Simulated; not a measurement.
Geometry relaxation, with input and output: AlH$_{3}$Cl

- system: AlH$_{3}$Cl, multiplicity 2
- method: UKS CAM-B3LYP/def2-SVP

The input holds or restrains some coordinates. It belongs to a series of runs on one base structure; here: pulled along the bonds that form and break, towards end A. Figures and captions count atoms from 1; the log counts them from 0 in places.

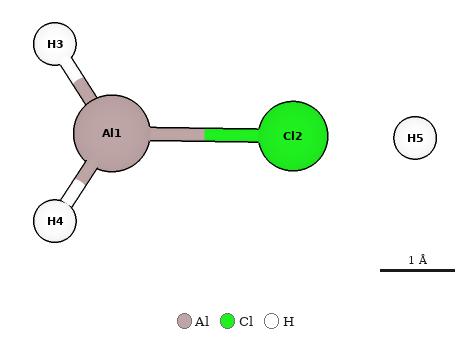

Figure 1. The input geometry (ball-and-stick view, seen at a tilt; atoms are numbered from 1 in the order of the input). Sticks mark near contacts.

## Results in brief

```json
{"quantity": "outcome", "value": "converged under the restraints of the input"}
{"quantity": "total energy", "value": "−19161.3502 eV"}
{"quantity": "mean-field energy", "value": "−19161.3502 eV"}
{"quantity": "⟨S²⟩", "value": "0.750"}
{"quantity": "largest force (length of the vector) at the end, held atoms and coordinates included", "value": "1.321 eV/Å"}
{"quantity": "hardware", "value": "1 thread of Intel Xeon (Granite Rapids), 32 GiB of memory available, shared host"}
{"quantity": "wall time", "value": "7.5 s"}
{"quantity": "peak memory", "value": "0.15 GiB"}
```

## The input
```yaml
crystal:
  periodic: [false, false, false]
  atoms:
    - { symbol: Al, position_ang: [0.0, 0.0, 0.0] }
    - { symbol: Cl, position_ang: [0.0, 0.0, 2.48] }
    - { symbol: H, position_ang: [1.351, 0.0, -0.78] }
    - { symbol: H, position_ang: [-1.351, 0.0, -0.78] }
    - { symbol: H, position_ang: [0.0, 0.0, 4.15] }
magnetization:
  spin_polarized: true
  initial_magnetization: 1
basis:
  gaussian: { orbitals: def2-SVP }
hamiltonian:
  xc: cam_b3lyp
relax:
  f_tol: 0.15
  max_steps: 25
  restrain:
    - { distance: [1, 4], at: 2.57, k: 30.0 }
    - { distance: [0, 1], at: 2.23, k: 30.0 }
```

Launched with:
```bash
dft run input.yaml --threads 1 --pin off --max-ram 2048MiB --backend cpu --events-out ev --progress --plain --runs-dir out
```

## What the program printed
```
The last accepted step is kept in [file] (removed where the run ends without a failure and the disk answers)
Engine: dft, x86_64-unknown-linux-gnu
Functional definition: CAM-B3LYP
  parameter alpha = 0.19
  parameter beta = 0.46
  parameter omega = 0.33/bohr
  parameter ac = 0.81
  exchange = (1 - alpha - beta)*b88_x + beta*b88_x_sr(omega) + alpha*exact_x + beta*exact_x_lr(omega)
  correlation = (1 - ac)*vwn5_c + ac*lyp_c
510 factors; integrals over basis functions are off by at most 3.9e-4 eV
196 factors; integrals over basis functions are off by at most 6.9e-6 eV
mean field evaluation 1: about -19159.7413 eV, gradient 8.0e0 eV
mean field evaluation 2: about -19160.1641 eV, gradient 5.2e0 eV
mean field evaluation 4: about -19160.3379 eV, gradient 4.1e-1 eV
mean field evaluation 8: about -19160.3515 eV, gradient 2.3e-2 eV
mean field evaluation 16: about -19160.3515 eV, gradient 5.2e-5 eV
mean field -19160.35150689 eV, -704.1299305256 hartree, gradient 5.2e-5 eV, S^2 0.765933; 0 other end points of the search recorded, 0 dependent functions left out
the calculation of the forces begins
reference -19160.35163375 eV, -704.1299351874 hartree; 17, 16 occupied and 34, 35 virtual orbitals, 510 factors
relax step   1: F+E_penalty+E_count = -19160.35150689 eV  Δ(F+E_penalty+E_count) = +0.000e0 eV  max|allowed force component| = 1.965e0 eV/Å  E_restraint = 13.08750000 eV  max|allowed force component, restraints' pulls added| = 3.646e1 eV/Å  Δτ_max = 0.0000 Å  (30 SCF iters, accepted)
  distance Cl 1 - H 4 = 1.6700 Å
  distance Al 0 - Cl 1 = 2.4800 Å
these checks for a lower state are left out or cut short: starts, cluster_reference, orbital_swaps, neighbouring_geometries, increment
510 factors; integrals over basis functions are off by at most 3.9e-4 eV
196 factors; integrals over basis functions are off by at most 1.1e-5 eV
mean field -19161.01496888 eV, -704.1543123040 hartree, gradient 7.7e-6 eV, S^2 0.752663; 0 other end points of the search recorded, 0 dependent functions left out
the calculation of the forces begins
reference -19161.01509616 eV, -704.1543169813 hartree; 17, 16 occupied and 34, 35 virtual orbitals, 510 factors
relax step   2: F+E_penalty+E_count = -19161.01496888 eV  Δ(F+E_penalty+E_count) = -6.635e-1 eV  max|allowed force component| = 2.457e0 eV/Å  E_restraint = 4.29885736 eV  max|allowed force component, restraints' pulls added| = 1.969e1 eV/Å  Δτ_max = 0.1931 Å  (36 SCF iters, accepted)
  distance Cl 1 - H 4 = 2.0362 Å
  distance Al 0 - Cl 1 = 2.2707 Å
these checks for a lower state are left out or cut short: starts, cluster_reference, orbital_swaps, neighbouring_geometries, increment
510 factors; integrals over basis functions are off by at most 3.8e-4 eV
196 factors; integrals over basis functions are off by at most 1.6e-5 eV
mean field evaluation 32: about -19161.2699 eV, gradient 1.0e-5 eV
mean field -19161.26985188 eV, -704.1636790815 hartree, gradient 1.0e-5 eV, S^2 0.750611; 0 other end points of the search recorded, 0 dependent functions left out
the calculation of the forces begins
reference -19161.26998201 eV, -704.1636838636 hartree; 17, 16 occupied and 34, 35 virtual orbitals, 510 factors
relax step   3: F+E_penalty+E_count = -19161.26985188 eV  Δ(F+E_penalty+E_count) = -2.549e-1 eV  max|allowed force component| = 1.618e0 eV/Å  E_restraint = 0.31231849 eV  max|allowed force component, restraints' pulls added| = 4.851e0 eV/Å  Δτ_max = 0.2000 Å  (30 SCF iters, accepted)
  distance Cl 1 - H 4 = 2.4283 Å
  distance Al 0 - Cl 1 = 2.2030 Å
these checks for a lower state are left out or cut short: starts, cluster_reference, orbital_swaps, neighbouring_geometries, increment
510 factors; integrals over basis functions are off by at most 3.8e-4 eV
196 factors; integrals over basis functions are off by at most 1.8e-5 eV
mean field -19161.34373287 eV, -704.1663941576 hartree, gradient 1.3e-5 eV, S^2 0.750375; 0 other end points of the search recorded, 0 dependent functions left out
the calculation of the forces begins
reference -19161.34386362 eV, -704.1663989628 hartree; 17, 16 occupied and 34, 35 virtual orbitals, 510 factors
relax step   4: F+E_penalty+E_count = -19161.34373287 eV  Δ(F+E_penalty+E_count) = -7.388e-2 eV  max|allowed force component| = 1.325e0 eV/Å  E_restraint = 0.02108970 eV  max|allowed force component, restraints' pulls added| = 1.683e-1 eV/Å  Δτ_max = 0.1578 Å  (28 SCF iters, accepted)
  distance Cl 1 - H 4 = 2.5733 Å
  distance Al 0 - Cl 1 = 2.1926 Å
these checks for a lower state are left out or cut short: starts, cluster_reference, orbital_swaps, neighbouring_geometries, increment
510 factors; integrals over basis functions are off by at most 3.8e-4 eV
196 factors; integrals over basis functions are off by at most 1.8e-5 eV
mean field -19161.34494562 eV, -704.1664387253 hartree, gradient 7.6e-5 eV, S^2 0.750371; 0 other end points of the search recorded, 0 dependent functions left out
the calculation of the forces begins
reference -19161.34507630 eV, -704.1664435280 hartree; 17, 16 occupied and 34, 35 virtual orbitals, 510 factors
relax step   5: F+E_penalty+E_count = -19161.34494562 eV  Δ(F+E_penalty+E_count) = -1.213e-3 eV  max|allowed force component| = 1.320e0 eV/Å  E_restraint = 0.02478211 eV  max|allowed force component, restraints' pulls added| = 2.194e-1 eV/Å  Δτ_max = 0.0443 Å  (27 SCF iters, rejected (line search))
  distance Cl 1 - H 4 = 2.5743 Å
  distance Al 0 - Cl 1 = 2.1896 Å
these checks for a lower state are left out or cut short: starts, cluster_reference, orbital_swaps, neighbouring_geometries, increment
510 factors; integrals over basis functions are off by at most 3.8e-4 eV
196 factors; integrals over basis functions are off by at most 1.8e-5 eV
mean field -19161.35007288 eV, -704.1666271489 hartree, gradient 1.8e-5 eV, S^2 0.750371; 0 other end points of the search recorded, 0 dependent functions left out
the calculation of the forces begins
reference -19161.35020350 eV, -704.1666319489 hartree; 17, 16 occupied and 34, 35 virtual orbitals, 510 factors
relax step   6: F+E_penalty+E_count = -19161.35007288 eV  Δ(F+E_penalty+E_count) = -6.340e-3 eV  max|allowed force component| = 1.320e0 eV/Å  E_restraint = 0.02414397 eV  max|allowed force component, restraints' pulls added| = 2.124e-2 eV/Å  Δτ_max = 0.0219 Å  (24 SCF iters, accepted)
  distance Cl 1 - H 4 = 2.5740 Å
  distance Al 0 - Cl 1 = 2.1901 Å
510 factors; integrals over basis functions are off by at most 3.8e-4 eV
196 factors; integrals over basis functions are off by at most 1.8e-5 eV
mean field evaluation 64: about -19161.3501 eV, gradient 1.9e-4 eV
```

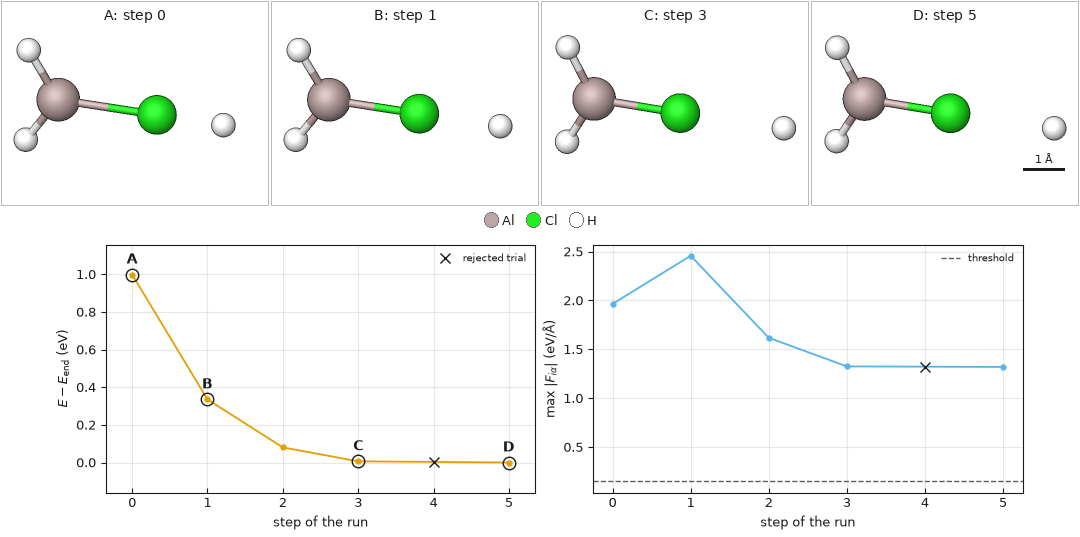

Figure 2. Frames of the restrained relaxation (ball-and-stick view, seen at a tilt) above the curves, on which the letters mark them (the first geometry is step 0 here and step 1 in the log).

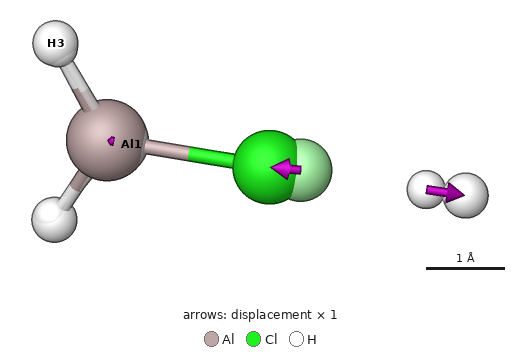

Figure 3. Start (faint) and end (solid) with the displacements as pink arrows, at true length (ball-and-stick view, seen at a tilt). The two geometries are laid on each other by the best rigid fit. H5 moves most after the best rigid fit: 0.52 Å. By element the largest moves are H 0.52 Å, Cl 0.41 Å, Al 0.09 Å. Among the contacts that change: Al1–Cl2 2.480 → 2.190 Å, Al1–H3 1.560 → 1.570 Å. Among the angles that change: H3–Al1–H4 120.0° → 126.9°, Cl2–Al1–H3 120.0° → 116.4°, Cl2–Al1–H4 120.0° → 116.7°. Over 5 geometry steps the energy falls by 0.999 eV. The largest force component goes from 2 to 1.3 eV/Å. The line search rejected the trial step at point 4 (counted from 0) and went back. (Atoms are counted from 1 in the order of the input.)

```
mean field -19161.35007288 eV, -704.1666271489 hartree, gradient 1.8e-5 eV, S^2 0.750371; 1 other end points of the search recorded, 0 dependent functions left out
the calculation of the forces begins
reference -19161.35020350 eV, -704.1666319489 hartree; 17, 16 occupied and 34, 35 virtual orbitals, 510 factors
Total energy: -19161.35020350 eV, -704.1666319489 hartree
Atom 0 at     0.008012     0.005675    -0.092828 Å, force     0.034433     0.072707     1.216301 eV/Å
Atom 1 at     0.065129     0.129425     2.093011 Å, force    -0.026667    -0.055682    -1.319567 eV/Å
Atom 2 at     1.395129    -0.032783    -0.827495 Å, force    -0.021240    -0.002932    -0.015087 eV/Å
Atom 3 at    -1.413264    -0.032456    -0.759196 Å, force     0.020304    -0.002663    -0.011120 eV/Å
Atom 4 at    -0.055006    -0.069862     4.656508 Å, force    -0.006829    -0.011431     0.129472 eV/Å
Dipole moment:    -0.008867    -0.019166    -0.402396 e Å
```

## Trajectory as extended XYZ (Å, eV, eV/Å), 6 frames, from step=1 to step=6
```
5
Properties=species:S:1:pos:R:3:forces:R:3 step=1 energy=-19160.35151
Al    0.0000    0.0000    0.0000    0.0000   0.0000   1.4901
Cl    0.0000    0.0000    2.4800    0.0000   0.0000  -1.9646
H     1.3510    0.0000   -0.7800    0.3103   0.0000   0.0413
H    -1.3510    0.0000   -0.7800   -0.3103   0.0000   0.0413
H     0.0000    0.0000    4.1500    0.0000   0.0000   0.3918
5
Properties=species:S:1:pos:R:3:forces:R:3 step=2 energy=-19161.01497
Al    0.0000    0.0000    0.0162    0.0000   0.0000   1.3861
Cl    0.0000    0.0000    2.2869    0.0000   0.0000  -2.4568
H     1.3535    0.0000   -0.7781    0.1486   0.0000   0.2050
H    -1.3535    0.0000   -0.7781   -0.1486   0.0000   0.2050
H     0.0000    0.0000    4.3231    0.0000   0.0000   0.6607
5
Properties=species:S:1:pos:R:3:forces:R:3 step=3 energy=-19161.26985
Al    0.0001    0.0002   -0.1161   -0.0008   0.0000   1.6185
Cl    0.0006    0.0012    2.0869   -0.0003  -0.0002  -1.4083
H     1.4619   -0.0003   -0.7082   -0.2382   0.0002  -0.2130
H    -1.4621   -0.0003   -0.7077    0.2394   0.0002  -0.2124
H    -0.0005   -0.0007    4.5151   -0.0001  -0.0002   0.2153
5
Properties=species:S:1:pos:R:3:forces:R:3 step=4 energy=-19161.34373
Al    0.0060    0.0025   -0.1032    0.0510   0.0868   1.2868
Cl    0.0640    0.1217    2.0855   -0.0329  -0.0573  -1.3253
H     1.4104   -0.0293   -0.8122   -0.1003  -0.0096  -0.0478
H    -1.4278   -0.0293   -0.7494    0.0889  -0.0091  -0.0429
H    -0.0526   -0.0656    4.6493   -0.0067  -0.0108   0.1291
5
Properties=species:S:1:pos:R:3:forces:R:3 step=5 energy=-19161.34495 accepted=F
Al    0.0143    0.0448   -0.0930   -0.0261  -0.1666   1.2551
Cl    0.0627    0.1401    2.0939    0.0009   0.0171  -1.3198
H     1.3883   -0.0530   -0.8371    0.0553   0.0809  -0.0267
H    -1.4057   -0.0514   -0.7497   -0.0232   0.0811  -0.0377
H    -0.0596   -0.0804    4.6559   -0.0068  -0.0125   0.1291
5
Properties=species:S:1:pos:R:3:forces:R:3 step=6 energy=-19161.35007
Al    0.0080    0.0057   -0.0928    0.0344   0.0727   1.2163
Cl    0.0651    0.1294    2.0930   -0.0267  -0.0557  -1.3196
H     1.3951   -0.0328   -0.8275   -0.0212  -0.0029  -0.0151
H    -1.4133   -0.0325   -0.7592    0.0203  -0.0027  -0.0111
H    -0.0550   -0.0699    4.6565   -0.0068  -0.0114   0.1295
```
